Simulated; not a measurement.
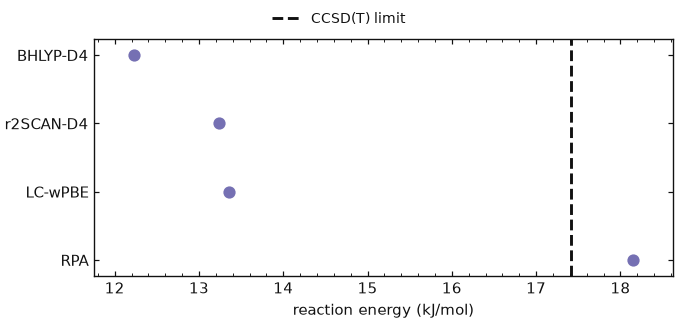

Electronic reaction energy of C₄H₁₀Ge (C[CH2][Ge][CH2]C) [singlet] + C₂H₆S₂ (CCSS) → C₄H₁₀S₂ (CCSSCC) + C₂H₆Ge (C[CH2][GeH]) [singlet] (SMILES in brackets) at several levels (functionals in def2-TZVPP unless a basis is named), isolated molecules at PBE0-D4 triple-zeta geometries, minima by their frequencies, no zero-point or thermal terms. The line is frozen-core CCSD(T) at the basis limit (MP2 extrapolated from triple and quadruple zeta, plus CCSD(T) less MP2 in a smaller set). RPA holds a correlation term that converges slowly with the basis, so part of the distance to the limit is basis error. No dispersion term is added to LC-wPBE.

### What do zero-point energy and temperature add?

Zero-point change −1.8 kJ/mol; at 298.15 K and 1 bar the CCSD(T) limit plus thermal terms gives an enthalpy of reaction of 15.3 and a free energy of 18.7 kJ/mol (harmonic PBE0-D4 modes, ideal gas).

### Give the values.

```
        level  kJ/mol  less CCSD(T) limit
     BHLYP-D4    12.2                −5.2
    r2SCAN-D4    13.2                −4.2
      LC-wPBE    13.4                −4.1
          RPA    18.1                 0.7
CCSD(T) limit    17.4                 0.0
```

Note: no scalar relativity up to krypton; outer-core shells are correlated without core-valence functions, which makes the correlated values less sure; one conformer of each flexible molecule.
